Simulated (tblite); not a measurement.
```xyz
23
charge 0, multiplicity 1
C    -3.3868   -0.4460   -0.1215
C    -2.3705    0.6854   -0.1049
C    -1.0059    0.2027    0.3823
C    -0.0128    1.3238    0.4695
C     1.2204    1.1903    0.0052
C     1.6491   -0.1218   -0.5884
O     2.3394   -0.9595    0.3357
C     3.5927   -0.4734    0.7416
Ge   -0.0689   -1.1049   -0.8074
H    -4.3472   -0.0984   -0.4950
H    -3.5293   -0.8454    0.8804
H    -3.0351   -1.2541   -0.7640
H    -2.2651    1.0965   -1.1124
H    -2.7282    1.4888    0.5462
H    -1.1300   -0.2259    1.3829
H    -0.3484    2.2494    0.9203
H     1.9417    1.9940    0.0619
H     2.2809    0.0443   -1.4718
H     4.0651   -1.2704    1.3142
H     4.2184   -0.2305   -0.1270
H     3.5002    0.4176    1.3730
H    -0.6222   -1.1155   -2.2143
H     0.0379   -2.5200   -0.3237
```

Work out the structure from the coordinates.

The molecule is C7H14GeO. SMILES: `CC[C@@H]1C=C[C@@H](OC)[GeH2]1`. Among its groups: ether, alkene. This geometry has C1 symmetry. Coordination, clear cases only: 5 C tetrahedral; 2 C trigonal planar; 1 O bent.

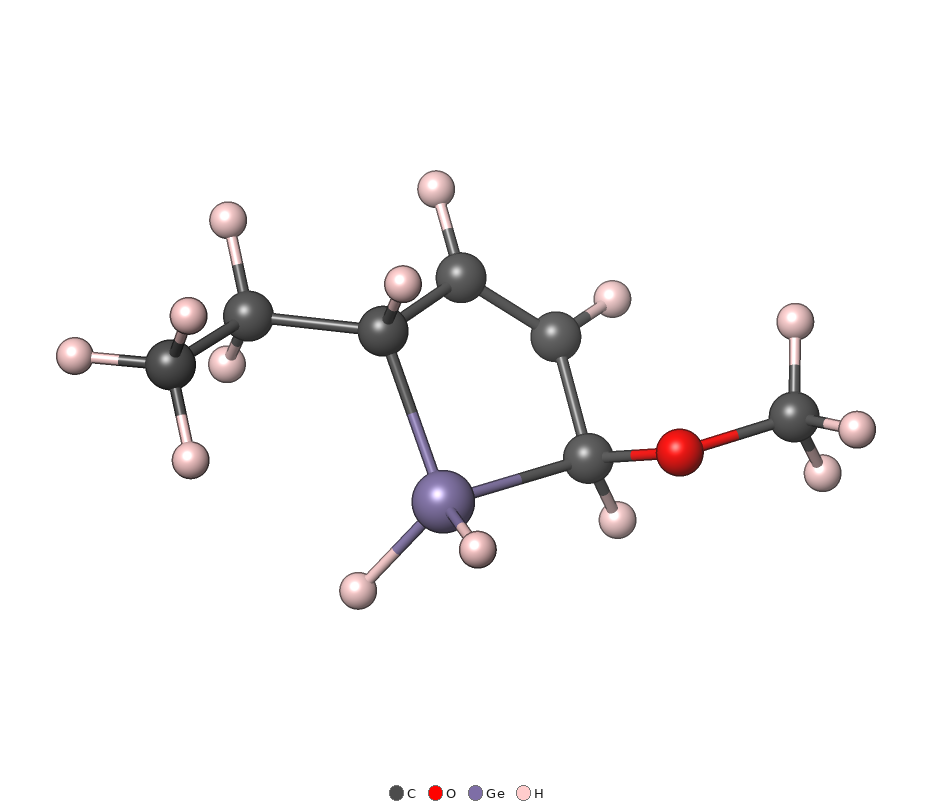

The picture comes from a calculation with tblite.

Run time: the GFN2-xTB harmonic vibrations run behind this (23 atoms in its input) took 2 s on one thread of Arm Neoverse N1, with a peak memory of 0.18 GiB. The host was shared with other jobs.
